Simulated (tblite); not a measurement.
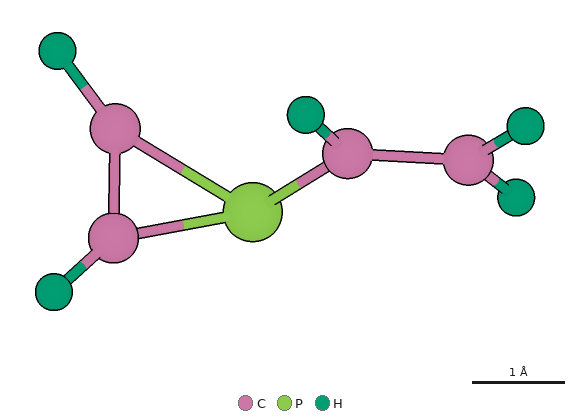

Starting structure of C4H5P. Style: ball-and-stick. Shown at a tilt.

Level of theory: GFN2-xTB geometry optimisation, gas phase (tblite 0.8.0).

```xyz
10

C    -2.1265    0.0643   -0.0357
C    -0.8250    0.1347   -0.2838
P     0.3742   -0.4428    1.0269
C     1.8257    0.4588    0.4807
C     1.7922   -0.7609   -0.0043
H    -2.5465   -0.3090    0.8968
H    -2.8455    0.4005   -0.7895
H    -0.4726    0.5216   -1.2269
H     2.4579    1.3147    0.4556
H     2.3750   -1.3773   -0.6560
```

Q: Where does the relaxation end?

A: H9 moves most after the best rigid fit: 0.085 Å. By element the largest moves are H 0.085 Å, C 0.065 Å, P 0.012 Å. Near-neighbour distances that change, for instance: P3–C5 1.782 → 1.843 Å, P3–C4 1.794 → 1.843 Å, C2–P3 1.868 → 1.830 Å, C1–H6 1.089 → 1.078 Å. Among the angles between lasting bonds that change: P3–C4–H9 153.1° → 145.5°, P3–C5–H10 152.7° → 145.5°, C4–C5–H10 138.3° → 145.2°. After 27 geometry steps the energy has fallen by 2.98 kcal/mol. The run took 0.12 s on 1 thread of AMD EPYC 7R43 64-Core Processor, with other jobs on the host.

Step by step:

| step | E − E(0), kcal/mol |
| --- | --- |
| 0 | 0.00 |
| 1 | -1.49 |
| 2 | -1.88 |
| 3 | -2.20 |
| 4 | -2.45 |
| 5 | -2.66 |
| 6 | -2.81 |
| 7 | -2.88 |
| 8 | -2.92 |
| 9 | -2.93 |
| 10 | -2.95 |
| 11 | -2.95 |
| 12 | -2.96 |
| 13 | -2.96 |
| 14 | -2.96 |
| 15 | -2.97 |
| 16 | -2.97 |
| 17 | -2.97 |
| 18 | -2.97 |
| 19 | -2.97 |
| 20 | -2.97 |
| 21 | -2.98 |
| 22 | -2.98 |
| 23 | -2.98 |
| 24 | -2.98 |
| 25 | -2.98 |
| 26 | -2.98 |
| 27 | -2.98 |

The structure at the end:

```xyz
10

C    -2.1424    0.0726   -0.0474
C    -0.8329    0.1203   -0.2429
P     0.3645   -0.4361    1.0242
C     1.8623    0.4667    0.4429
C     1.8281   -0.7396   -0.0546
H    -2.5563   -0.3001    0.8757
H    -2.8511    0.3992   -0.7921
H    -0.4180    0.4957   -1.1732
H     2.4176    1.3764    0.4981
H     2.3371   -1.4504   -0.6668
```

After the run, drawn alike:

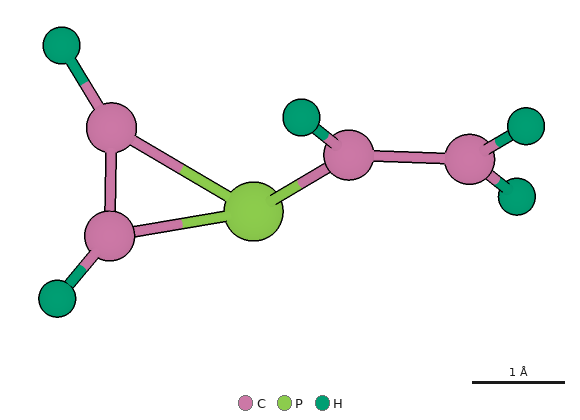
